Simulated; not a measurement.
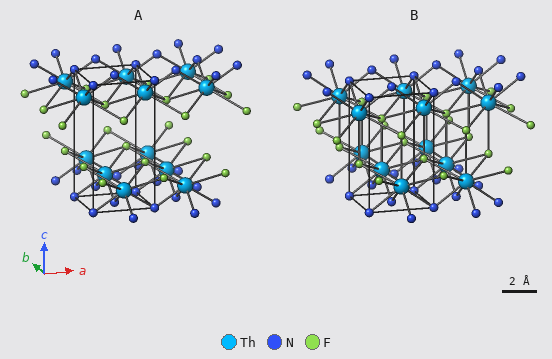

Two geometries of a crystal of ThNF (built on the PbFCl type) (coarse preliminary run), drawn at one scale. One is the start of a relaxation, the other its converged end. The picture is a ball-and-stick view of the cell of the calculation, repeated 2 × 2 × 1 with one cell outlined, seen slightly off an axis.

Method: DFT PBEsol, scalar-relativistic, plane waves, PAW. Settings: plane-wave cutoff 420 eV; k-point mesh 6 × 6 × 4; occupations gaussian; smearing width 0.05 eV; no spin polarisation; cell relaxed at fixed volume; force threshold 0.04 eV/Å; at most 40 steps.

### Which of the two is the end point?

Structure A is the relaxed one. The largest moves relative to the cell, 0.42 Å, are those of F atoms. By element the largest moves are F 0.42 Å, Th 0.38 Å. N stays in place. The drawn cell changes at constant volume: a = b 4.037 → 3.838 Å (−4.9 %), c 7.117 → 7.877 Å (+10.7 %). Near-neighbour distances that change, for instance: F–Th 3.159 → 4.300 Å, N–Th 2.494 → 2.282 Å, F–Th 3.034 → 2.930 Å. Bonds break: F–Th (3.16 → 4.30 Å). Bond angles that change, for instance: Th–N–Th 108.1° → 114.4°, Th–F–Th 140.4° → 135.7°, Th–N–Th 110.2° → 107.1°. The space group stays P4/nmm (No. 129). Over 8 accepted moves (10 points after the start) the energy falls by 331 meV per atom. The largest force component goes from 6.1 to 0.0092 eV/Å. Pressure: −23.10 GPa at the start and −2.24 GPa at the end. The SCF was repeated twice at an unchanged geometry on a basis and grid sized afresh for the cell, which shifted the energy by 5.7 meV per atom at most.

Time and hardware: the PBEsol fixed-volume relaxation behind this (6 atoms in its input) needed 46 s of wall time on 4 threads (processor not recorded). The program was a development build.
